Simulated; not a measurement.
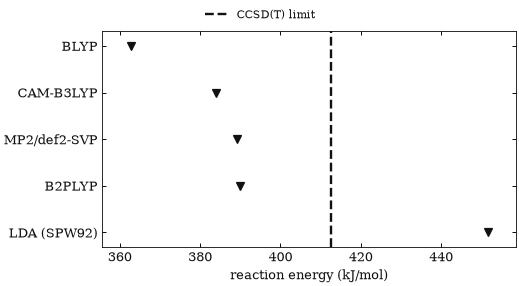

Electronic reaction energy of SiH₄SO₂ (O[SiH](O)S) → HS ([SH]) [doublet] + SiH₃O₂ (O[SiH]O) [doublet] (SMILES in brackets) at several levels (functionals in def2-TZVPP unless a basis is named), isolated molecules at PBE0-D4 triple-zeta geometries, minima by their frequencies, no zero-point or thermal terms. The line is frozen-core CCSD(T) at the basis limit (MP2 extrapolated from triple and quadruple zeta, plus CCSD(T) less MP2 in a smaller set). B2PLYP holds a correlation term that converges slowly with the basis, so part of the distance to the limit is basis error. No dispersion term is added to B2PLYP. The distance of MP2/def2-SVP to the limit includes basis error. The limit lies 14.4 kJ/mol from CCSD(T)/def2-TZVPP, so the line itself is uncertain by a part of that.

Q: What range do the values span, the line included?

A: From 362.7 kJ/mol (BLYP) to 451.6 kJ/mol (LDA (SPW92)).

Q: Which level comes closest to the line (CCSD(T) limit), and which misses most?

A: Closest B2PLYP (389.9 kJ/mol), against 412.7 kJ/mol; farthest BLYP (362.7 kJ/mol).
